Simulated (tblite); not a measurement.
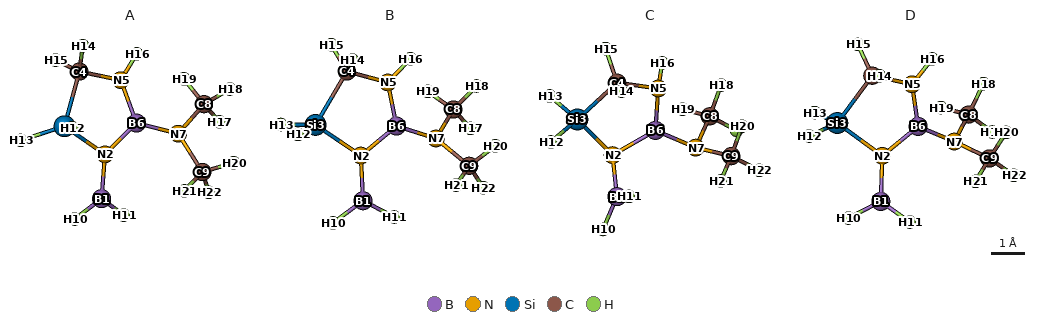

4 geometries from one relaxation of C$_{3}$H$_{13}$B$_{2}$N$_{3}$Si, in shuffled order. The picture is a ball-and-stick view, seen from a free direction.

The calculation used GFN2-xTB geometry optimisation, gas phase in tblite. 

Order the frames from highest to lowest energy.

C, D, B, A. They are steps 0, 26, 57, 148, at +61.5 kcal/mol, +16.4 kcal/mol, +5.64 kcal/mol relative to the last. H11 moves most after the best rigid fit: 2.36 Å. Largest moves by element: H 2.36 Å, C 1.00 Å, N 0.90 Å, Si 0.84 Å, B 0.35 Å. Some distances before and after: B6–N7 1.547 → 1.412 Å, N5–B6 1.537 → 1.409 Å, B1–N2 1.513 → 1.402 Å, Si3–C4 1.842 → 1.910 Å. Among the angles between lasting bonds that change: B1–N2–B6 108.1° → 127.0°, B6–N5–H16 107.0° → 125.5°, B6–N7–C9 110.4° → 125.1°. Among other motions, torsion angles change about Si3–C4 by about 30°. After 148 geometry steps the energy has fallen by 61.5 kcal/mol.

The GFN2-xTB geometry optimisation behind this (22 atoms in its input) took 1.1 s (wall time) on one thread of Intel Xeon 6975P-C, with a peak memory of 0.18 GiB. The host was shared, so the time is rough.
